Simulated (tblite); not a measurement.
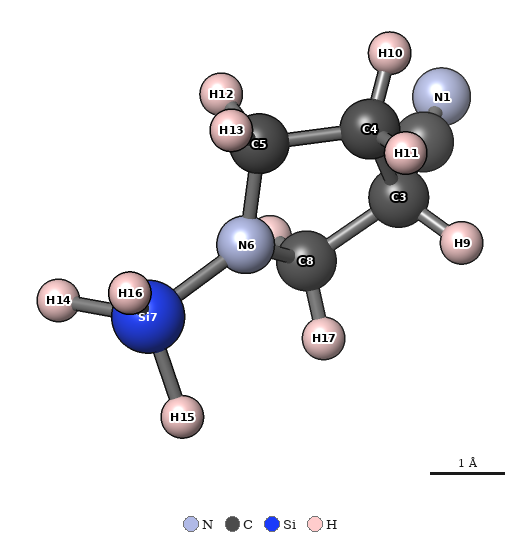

The structure as given in the input (ball-and-stick view, seen at a tilt; atoms are numbered from 1 in the order of the input).

## Run report: C₅H₁₀N₂Si, molecular dynamics

The run: molecular dynamics of C₅H₁₀N₂Si, SMILES N#C[C@H]1CCN([SiH3])C1. Method and program: GFN2-xTB Langevin dynamics, gas phase (tblite 0.8.0).

The input
```
{"job": {"kind": "md", "xc": "GFN2-xTB", "basis": "xTB", "temperature": 300, "steps": 2000, "every": 50}, "charge": 0, "multiplicity": 1}
N      3.593286    -0.645238    -0.645911
C      2.657631    -0.250065    -0.120539
C      1.463471     0.246956     0.511368
C      0.828269     1.385887    -0.319203
C     -0.422752     0.732994    -0.912202
N     -0.831607    -0.195112     0.111072
Si    -2.415387    -0.816648     0.322678
C      0.367090    -0.849678     0.564346
H      1.724326     0.591133     1.515812
H      1.504241     1.762921    -1.085474
H      0.546342     2.208864     0.336407
H     -0.164823     0.210728    -1.846129
H     -1.217624     1.447604    -1.121049
H     -2.791628    -1.897010    -0.603698
H     -2.430394    -1.328639     1.692555
H     -3.295286     0.332159     0.116909
H      0.224948    -1.247981     1.569183
H      0.651140    -1.682557    -0.097782
```

The first line tells a small driver script what to run in tblite; the rest is the geometry in Å.

Machine: 1 CPU thread, shared host.

Command:
```bash
OMP_NUM_THREADS=1 python <driver script> task.json out
```

What the program printed
```
t/fs     T/K      E/eV
    0.0   254.5   -636.12564
   25.0   183.6   -635.83580
   50.0   165.6   -635.77342
   75.0   204.5   -635.81964
  100.0   198.8   -635.69499
  125.0   186.3   -635.54448
  150.0   236.2   -635.59477
  175.0   205.5   -635.55990
  200.0   268.0   -635.54827
  225.0   208.8   -635.68170
  250.0   312.3   -635.72949
  275.0   211.5   -635.56237
  300.0   271.7   -635.74153
  325.0   207.8   -635.54743
  350.0   280.0   -635.76139
  375.0   264.2   -635.68329
  400.0   205.2   -635.42222
  425.0   243.1   -635.42933
  450.0   274.5   -635.57670
  475.0   284.1   -635.63953
  500.0   200.3   -635.51291
  525.0   220.6   -635.54287
  550.0   215.7   -635.48387
  575.0   261.6   -635.59335
  600.0   240.6   -635.52512
  625.0   257.4   -635.47913
  650.0   252.7   -635.39970
  675.0   285.2   -635.45005
  700.0   295.7   -635.39349
  725.0   381.1   -635.50136
  750.0   279.1   -635.45733
  775.0   331.7   -635.62810
  800.0   238.4   -635.48744
  825.0   284.1   -635.69126
  850.0   226.0   -635.50365
  875.0   267.9   -635.74509
  900.0   234.3   -635.65366
  925.0   297.5   -635.68518
  950.0   219.8   -635.51323
  975.0   213.2   -635.54565
 1000.0   336.7   -635.65275
```

Trajectory as extended XYZ (Å, eV, eV/Å), 12 of the 41 frames kept, from step=0 to step=40
```
18
Properties=species:S:1:pos:R:3:forces:R:3 step=0 time_fs=0.0 energy=-636.12564 temperature=254.5
N     3.5933   -0.6452   -0.6459   -0.0001  -0.0029   0.0029
C     2.6576   -0.2501   -0.1205    0.0002   0.0002   0.0016
C     1.4635    0.2470    0.5114    0.0015   0.0008  -0.0009
C     0.8283    1.3859   -0.3192   -0.0019   0.0017   0.0072
C    -0.4228    0.7330   -0.9122   -0.0019  -0.0039   0.0006
N    -0.8316   -0.1951    0.1111   -0.0010   0.0013  -0.0016
Si   -2.4154   -0.8166    0.3227   -0.0019  -0.0014   0.0019
C     0.3671   -0.8497    0.5643    0.0057   0.0024   0.0026
H     1.7243    0.5911    1.5158    0.0018  -0.0015  -0.0056
H     1.5042    1.7629   -1.0855    0.0016  -0.0043  -0.0046
H     0.5463    2.2089    0.3364   -0.0034   0.0044   0.0067
H    -0.1648    0.2107   -1.8461   -0.0050  -0.0006  -0.0086
H    -1.2176    1.4476   -1.1210   -0.0014   0.0005   0.0025
H    -2.7916   -1.8970   -0.6037   -0.0004  -0.0021  -0.0012
H    -2.4304   -1.3286    1.6926   -0.0034   0.0025  -0.0014
H    -3.2953    0.3322    0.1169    0.0068   0.0003  -0.0029
H     0.2249   -1.2480    1.5692    0.0037  -0.0016   0.0040
H     0.6511   -1.6826   -0.0978   -0.0009   0.0041  -0.0032
18
Properties=species:S:1:pos:R:3:forces:R:3 step=4 time_fs=100.0 energy=-635.69499 temperature=198.8
N     3.3626   -0.9102   -0.3415   -1.3362   0.9953   0.9468
C     2.4997   -0.3387    0.1814    1.8779  -0.9596  -1.1127
C     1.3405    0.3007    0.7265    0.3297   0.7662  -0.4404
C     0.8088    1.3357   -0.3440   -0.7536  -0.8069   0.2750
C    -0.2529    0.4962   -1.1070   -1.4059   1.0142   0.9715
N    -0.8271   -0.2950   -0.0166    0.0317  -0.2463  -0.6237
Si   -2.4486   -0.9026    0.0086    1.4038  -0.7695   0.6350
C     0.2740   -0.7854    0.7797   -0.8564  -0.4214   0.1294
H     1.5945    0.7215    1.7242   -0.3162  -0.0043  -0.6544
H     1.5991    1.6162   -1.0261    0.1218   0.4957   0.1219
H     0.2611    2.1751    0.1281    0.7425  -0.3487  -0.1848
H     0.1614   -0.0694   -1.9271    0.3202  -0.4844  -0.1067
H    -1.0966    1.1219   -1.5365    0.9838  -0.4525   0.4185
H    -2.7707   -1.8115   -1.0565   -0.0459  -0.5190  -0.3666
H    -2.7555   -1.4034    1.3482    0.3181  -0.2954   0.0011
H    -3.2759    0.2017   -0.0649   -1.2133   1.8468  -0.3986
H    -0.0682   -0.9232    1.7936   -0.2199  -0.1703   0.4481
H     0.6499   -1.7706    0.4310    0.0181   0.3601  -0.0594
18
Properties=species:S:1:pos:R:3:forces:R:3 step=7 time_fs=175.0 energy=-635.55990 temperature=205.5
N     3.4982   -1.0308   -0.0152   -1.1009   0.0123   0.4088
C     2.4800   -0.6326    0.3472   -0.0612   1.2819  -0.2220
C     1.2659    0.1550    0.7616    1.4217  -2.0372  -1.9299
C     0.7976    1.1321   -0.3311   -0.3172  -0.7756  -0.3600
C    -0.1570    0.2235   -1.1449    0.1736   0.0715   1.1920
N    -0.9086   -0.3552   -0.0485    1.1795  -1.0691   0.2584
Si   -2.4741   -0.9923   -0.2596    0.6210  -0.6097   1.4689
C     0.0701   -0.8284    0.9156   -0.0226   0.8332   1.5292
H     1.5491    0.6513    1.6469    0.1765   0.5703   1.1316
H     1.5552    1.5865   -0.9639    0.1369   0.0569   0.3332
H     0.1916    1.8410    0.2272    0.0270   0.4521  -0.4163
H     0.4026   -0.5258   -1.7395   -0.2117   0.2975   0.1764
H    -0.8936    0.7333   -1.7265   -0.0127   0.5170  -0.7504
H    -2.5061   -2.1249   -1.1009   -0.1498  -1.1577  -0.7789
H    -2.8458   -1.4074    1.0984   -0.1366   0.1798  -0.1318
H    -3.0913    0.0713   -0.9141   -1.0250   1.2723  -0.6397
H    -0.3050   -0.6514    1.9602   -0.1742  -0.4162  -0.7523
H     0.4378   -1.8829    0.8949   -0.5245   0.5207  -0.5172
18
Properties=species:S:1:pos:R:3:forces:R:3 step=11 time_fs=275.0 energy=-635.56237 temperature=211.5
N     3.5226   -1.1031    0.3074    2.4046  -1.2528  -0.5624
C     2.5063   -0.6562    0.4791   -2.5445   1.6516   0.5808
C     1.2531    0.0025    0.8015    0.2513   0.4086  -1.1466
C     0.8547    1.1050   -0.2210   -0.8562  -0.7058  -0.1227
C     0.0011    0.2901   -1.2184    1.1888  -1.5254   1.4230
N    -0.8241   -0.4690   -0.2834    0.1098   0.1272  -0.1394
Si   -2.4668   -0.9716   -0.2571   -0.6700   0.5249  -0.5107
C     0.0909   -0.9658    0.7159   -1.0733  -1.0465   1.2321
H     1.3707    0.4746    1.7500    0.0839   0.1071   0.9643
H     1.7194    1.5432   -0.6433    0.7812   0.5836  -0.5462
H     0.1972    1.8878    0.2264    0.5674  -0.6534  -0.1191
H     0.6037   -0.3593   -1.9034    0.1659  -0.0680   0.8288
H    -0.5293    0.8435   -1.8917   -1.8626   1.7695  -1.2746
H    -2.8942   -2.3802   -0.5998    0.4479   0.4778   0.3095
H    -2.9460   -0.5689    1.1099    0.1723  -0.3252  -0.5186
H    -3.0997   -0.1481   -1.3427    0.2969  -0.2372   0.4689
H    -0.3877   -1.0185    1.7610    0.2721  -0.2248  -1.4569
H     0.3772   -1.9922    0.3879    0.2647   0.3886   0.5898
18
Properties=species:S:1:pos:R:3:forces:R:3 step=15 time_fs=375.0 energy=-635.68329 temperature=264.2
N     3.7017   -1.3860    0.3318    1.6368  -0.9296  -0.4405
C     2.7465   -0.8195    0.5417   -0.9882   0.7435   0.4042
C     1.5283   -0.1528    0.8324   -1.1115   0.0669   1.8769
C     1.0925    0.8489   -0.2553    0.8090  -0.7972   0.8072
C     0.1398    0.0385   -1.1409    1.9239  -1.3883   1.4520
N    -0.5889   -0.6789   -0.1084   -0.2682   0.1556  -0.7177
Si   -2.2763   -0.9489   -0.1627   -0.2650   0.1798  -0.0163
C     0.3588   -1.2245    0.8294   -0.5807   1.4586   0.3937
H     1.5979    0.3340    1.8877    0.0512  -0.6257  -1.6017
H     1.9927    1.2756   -0.6809   -0.1695   0.2432  -0.4638
H     0.5013    1.5668    0.2835   -0.1988   0.6949  -0.1742
H     0.6784   -0.6810   -1.8168   -0.3053   0.6299   0.3590
H    -0.3979    0.7540   -1.6511   -1.6151   0.8409  -1.3668
H    -2.6710   -2.2381   -0.7786    0.0371   0.1756   0.1752
H    -2.7434   -0.8026    1.2309    0.0422  -0.1813  -0.1906
H    -2.7899    0.1739   -0.9778    0.0659  -0.2470   0.1168
H    -0.1878   -1.3306    1.8006    0.7914  -0.1112  -0.6199
H     0.7682   -2.1455    0.4714    0.1448  -0.9085   0.0065
18
Properties=species:S:1:pos:R:3:forces:R:3 step=18 time_fs=450.0 energy=-635.57670 temperature=274.5
N     3.7181   -1.5986    0.2979   -0.2435  -0.1942   0.4768
C     2.7501   -1.1289    0.6952   -0.1900   0.6858  -0.8425
C     1.5598   -0.3088    0.8828   -0.2728  -1.6352   0.7394
C     1.3216    0.6667   -0.2908    1.7660   0.6906   1.0965
C     0.0621    0.1990   -0.9610   -1.0299   1.5587  -0.7474
N    -0.6567   -0.4423    0.0843   -1.2159  -0.3842   0.4413
Si   -2.2078   -1.1640   -0.1611    0.0042  -0.0051   0.4841
C     0.2578   -1.1588    0.9364    0.5083  -0.3864  -1.7803
H     1.6371    0.1765    1.8502    0.2303   0.3726   0.1064
H     2.2374    0.6493   -0.9352   -0.8924   0.3864   0.3290
H     1.2261    1.6269    0.2833   -0.0790  -0.3447  -1.3057
H     0.2795   -0.4729   -1.8162   -0.0773   0.3257   0.1800
H    -0.5848    1.1086   -1.3031    1.0589  -1.4810   0.1421
H    -2.2162   -2.2173   -1.1574    0.0178  -0.2978  -0.3100
H    -2.6247   -1.7978    1.1112    0.1557   0.2632  -0.2128
H    -3.0513   -0.0748   -0.5747   -0.2579   0.3314  -0.1219
H    -0.2165   -1.3493    1.8589   -0.1332   0.2889   1.3614
H     0.3904   -2.1579    0.4978    0.6508  -0.1746  -0.0367
18
Properties=species:S:1:pos:R:3:forces:R:3 step=22 time_fs=550.0 energy=-635.48387 temperature=215.7
N     3.3838   -1.8971    0.4056   -0.0480   0.2575   0.1490
C     2.6125   -1.0967    0.6790   -0.8687   0.6099  -0.2397
C     1.5123   -0.1320    0.9638    0.8952  -1.7276  -1.4014
C     1.2899    0.8720   -0.2202    2.3625   0.3786   1.6220
C     0.2017    0.2627   -0.9940   -3.0596  -0.4041  -0.8987
N    -0.7031   -0.3797    0.0420    1.0457   0.8857  -1.5365
Si   -2.2501   -1.0833   -0.3633    1.4944   0.4731  -1.5511
C     0.2126   -0.9652    0.9877   -0.1559  -0.9429  -0.2561
H     1.7759    0.2610    1.9197   -0.1046   0.8018   0.5673
H     2.2688    1.0357   -0.7445   -0.9146  -0.2774   0.0645
H     1.0704    1.8137    0.2818   -0.4922   0.1805  -0.3603
H     0.5649   -0.4862   -1.7426   -0.1544   0.3463   0.6056
H    -0.4774    0.9884   -1.5616    1.0467  -0.7066   0.6348
H    -2.0995   -2.1563   -1.3917   -0.0954  -0.1191   0.4747
H    -2.5883   -1.4519    0.9491   -0.7418  -0.4294   0.9830
H    -2.9356   -0.0897   -1.1917   -0.1229   0.2123   0.3752
H    -0.2473   -0.9242    1.9826    0.1402  -0.4923  -0.1588
H     0.4518   -2.0299    0.6274   -0.2266   0.9536   0.9268
18
Properties=species:S:1:pos:R:3:forces:R:3 step=25 time_fs=625.0 energy=-635.47913 temperature=257.4
N     3.3592   -1.8971    0.3415    0.0602  -0.3642  -0.2447
C     2.4958   -1.2087    0.6235   -0.9861   1.7038   1.1056
C     1.5057   -0.1592    1.0805    0.0021  -3.1211   0.0414
C     1.2779    0.7922   -0.0566   -0.1880   1.1697   0.4325
C     0.1615    0.1965   -0.9080   -0.5666  -0.4340   0.1332
N    -0.6885   -0.5602   -0.0025    0.5180  -0.0610   0.7651
Si   -2.3234   -1.0297   -0.3877    1.7842   1.2479  -1.6080
C     0.1085   -0.8965    1.2254   -1.0066   0.8819  -0.4440
H     1.8965    0.2776    2.0304   -0.3992  -0.2953  -0.7228
H     2.2004    0.9313   -0.6080    0.0117   0.3125  -0.2435
H     0.9836    1.7182    0.4666   -0.0820   0.0839  -0.7772
H     0.6098   -0.5385   -1.6075   -0.1685   0.6424  -0.2698
H    -0.5130    0.9474   -1.3789    0.8918  -0.4526  -0.1592
H    -2.4567   -2.0977   -1.3401    0.1001  -0.6022  -0.4048
H    -2.8255   -1.3762    0.8322   -1.0578  -0.6725   2.3441
H    -3.0111    0.0943   -1.0350    0.1094   0.1430   0.1272
H    -0.5420   -0.5254    2.0497    0.8564  -0.1555  -0.0376
H     0.2210   -1.9747    1.3402    0.1209  -0.0268  -0.0376
18
Properties=species:S:1:pos:R:3:forces:R:3 step=29 time_fs=725.0 energy=-635.50136 temperature=381.1
N     3.1617   -1.8753    0.0667   -0.4591   1.3579   0.5608
C     2.5224   -1.0217    0.5131    0.0850  -1.2142  -0.4058
C     1.4531   -0.1929    1.0638    1.5559  -0.1214  -0.0521
C     1.0326    0.9138    0.0661   -0.5989  -0.4304   0.6624
C     0.2359    0.0939   -0.9171   -1.1566  -1.3025  -0.8943
N    -0.5662   -0.7897   -0.0358   -0.6520   0.5884  -1.1710
Si   -2.2965   -1.0358   -0.0675    1.3309   0.4790  -0.8384
C     0.2069   -1.0915    1.1352   -0.1686   0.9658   0.4418
H     1.7858    0.1863    2.0699   -0.3481  -0.2082  -0.8587
H     1.8357    1.4900   -0.3864   -0.0823   0.0442   0.2944
H     0.2916    1.4840    0.6575    0.5269   0.4583  -0.5503
H     0.8264   -0.5184   -1.6468    0.3251   0.0739   0.9328
H    -0.4377    0.5834   -1.6301   -0.0708   0.6298   0.6280
H    -2.6943   -1.1870   -1.4668    0.1773  -0.2835   0.0231
H    -2.3634   -2.0045    0.9612   -0.2350  -1.0398   0.5216
H    -3.1939   -0.0160    0.3893   -0.3850   0.8678   0.3343
H    -0.2997   -0.7855    2.0561   -0.3233  -0.2979   0.0538
H     0.3900   -2.1490    1.1407    0.4784  -0.5671   0.3175
18
Properties=species:S:1:pos:R:3:forces:R:3 step=33 time_fs=825.0 energy=-635.69126 temperature=284.1
N     3.2134   -1.8208    0.0142   -0.3022   0.2841   0.1812
C     2.4711   -1.0536    0.4352    0.7149  -1.2960  -0.3419
C     1.5763   -0.0575    0.9236    0.0699   0.1529  -0.5975
C     1.2055    0.7520   -0.3116   -0.5417   1.7334   0.1976
C     0.1384   -0.0931   -0.9849   -0.7699  -0.0791   1.1960
N    -0.6513   -0.5883    0.1732    1.3766   0.4199  -1.2120
Si   -2.1015   -1.4289   -0.0849   -1.1143   0.4661  -0.0756
C     0.2195   -0.6023    1.3302   -0.4187  -0.4328   0.4118
H     2.1616    0.4258    1.7034   -0.4111   0.5443   0.1926
H     2.0095    0.9478   -0.9720    1.0693  -0.0576  -0.6706
H     0.8603    1.7696   -0.0157   -0.2834  -0.6546  -0.0251
H     0.6586   -0.9317   -1.4915   -0.5460   0.3817  -0.1690
H    -0.5786    0.4797   -1.6017    0.7144  -0.4443  -0.1096
H    -3.0322   -0.4644   -0.8406    0.5701  -0.5428   0.4718
H    -2.0233   -2.6194   -0.9674    0.0354   0.0907   0.3922
H    -2.5183   -1.5290    1.3397   -0.0798  -0.3062  -0.5026
H    -0.2527    0.0275    2.0810    0.1202   0.0861   0.3735
H     0.3614   -1.6042    1.7233   -0.2037  -0.3459   0.2872
18
Properties=species:S:1:pos:R:3:forces:R:3 step=36 time_fs=900.0 energy=-635.65366 temperature=234.3
N     3.3220   -1.8227    0.3212   -0.4840   0.3000  -0.1072
C     2.4814   -1.0631    0.5062    0.4673  -0.2969   0.1438
C     1.4973   -0.0839    0.8873    0.5221   1.1319  -0.5243
C     1.1281    0.8768   -0.3278    0.9605  -1.8101   1.2683
C     0.0601    0.0554   -0.9652    0.2380  -1.6281  -1.9441
N    -0.6782   -0.6279    0.0680    0.2031  -0.0382   0.7812
Si   -2.0076   -1.7293   -0.0166   -0.8714   0.8197  -0.4568
C     0.1700   -0.6922    1.2688   -0.8652  -0.2334   0.5140
H     1.9755    0.5530    1.6575   -0.2925  -0.4458   0.0436
H     2.0603    0.9975   -0.8592   -0.0948   0.2316  -0.6744
H     0.7655    1.7973    0.0182   -0.4235   1.2467   0.6165
H     0.6122   -0.6962   -1.6282   -0.5141   0.2907   0.5111
H    -0.5865    0.5697   -1.6713   -0.2956   0.3248   0.2459
H    -3.1308   -1.0785   -0.8138    0.6475  -0.1174   0.5269
H    -1.7996   -2.9560   -0.7642    0.2896  -0.3712   0.0014
H    -2.4231   -1.9970    1.3888    0.2160   0.1211  -0.4739
H    -0.2542   -0.0529    2.0700   -0.1249  -0.2511  -0.2175
H     0.1866   -1.7375    1.6630    0.4221   0.7257  -0.2544
18
Properties=species:S:1:pos:R:3:forces:R:3 step=40 time_fs=1000.0 energy=-635.65275 temperature=336.7
N     3.5268   -1.6654    0.0590   -0.1011   0.2321   0.2944
C     2.6933   -1.0015    0.4839    0.5028  -0.2853  -0.6659
C     1.5514   -0.2458    0.8585   -1.5185  -0.3017  -0.2035
C     1.0350    0.7893   -0.1579   -1.0360  -0.8991   0.1213
C    -0.0843    0.0095   -0.8994    0.4496   0.3265   0.6082
N    -0.7844   -0.6849    0.1715   -0.2696  -0.7856  -0.6438
Si   -2.0953   -1.8738   -0.2021    1.4929   1.0522   0.1618
C     0.3168   -1.2313    0.9334    0.4790  -0.9242  -0.2548
H     1.6485    0.2451    1.8110    0.4469   0.0376   0.4986
H     1.7565    1.2323   -0.8110    0.4132   0.1303  -0.2575
H     0.5042    1.5180    0.4336    0.0657   0.6460   0.0345
H     0.3712   -0.7186   -1.5483    0.2909  -0.2780  -0.7030
H    -0.7032    0.6941   -1.4466   -0.5041   0.1249  -0.2917
H    -3.0967   -0.9893   -0.7012   -0.4996   0.3218  -0.4083
H    -1.6925   -2.9634   -1.1117   -0.0614   0.1540   0.0818
H    -2.4535   -2.3884    1.0898   -0.0706  -0.2438   0.4429
H    -0.0102   -1.3401    1.9442   -0.1336  -0.2589   0.7972
H     0.6016   -2.2620    0.5425    0.0535   0.9512   0.3879
```

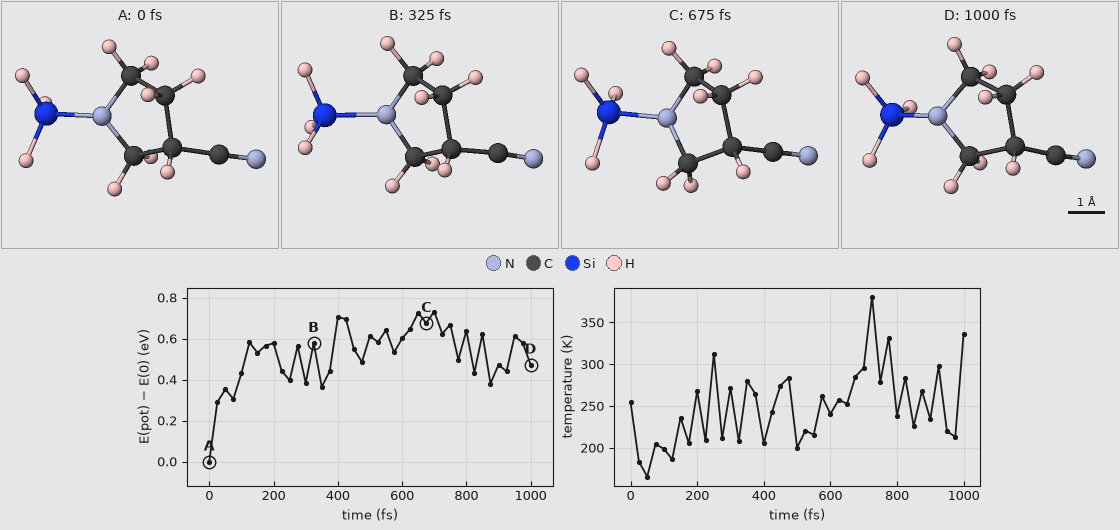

Frames of the molecular dynamics (ball-and-stick, seen at a tilt) above the curves, on which the letters mark them. The trajectory kept here has 41 frames over 1000 fs. The temperature starts at 254 K, ranges from 166 to 381 K and averages 264 K over the second half. The potential energy ends 0.473 eV above its first value. After an unweighted best fit of the last frame on the first, the root-mean-square displacement is 1.02 Å, and H15 has moved furthest (2.58 Å).

Key numbers

| quantity | value |
| --- | --- |
| outcome | finished |
| mean temperature over the second half | 264 K |
| trajectory | 41 frames kept, 1000 fs |
| wall time | 15 s |
| peak memory | 0.18 GiB |

Hardware: one thread of Arm Neoverse V1. The machine was shared with other jobs.
